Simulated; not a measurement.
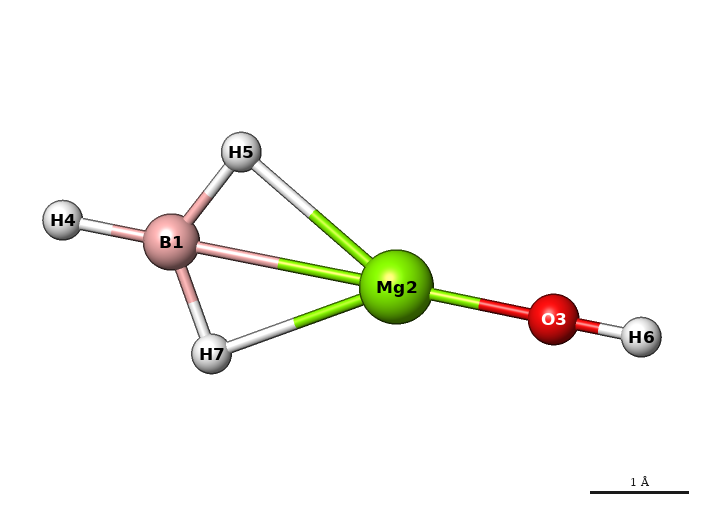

The view is orthographic, and the bar gives the scale. The species has charge +1 and is a spin singlet. The geometry was computed by an optimisation with PBE0-D4/def2-TZVP. No frequency run is at hand to confirm it as a minimum.

Write Cartesian coordinates in Å in the frame of the picture: x to the right, y up, z towards the viewer, origin at the mean of the atomic positions.

```xyz
7
BH4MgO
B   -1.58   0.32  -0.44
Mg   0.73  -0.14   0.20
O    2.34  -0.48   0.65
H   -2.69   0.54  -0.75
H   -0.86   1.24  -0.09
H    3.24  -0.66   0.90
H   -1.17  -0.83  -0.48
```

Run time: the PBE0-D4/def2-TZVP run behind this (7 atoms in its input) took 18 s of wall time on 2 threads of Arm Neoverse V1. The host was shared with other jobs. The program was a development build.
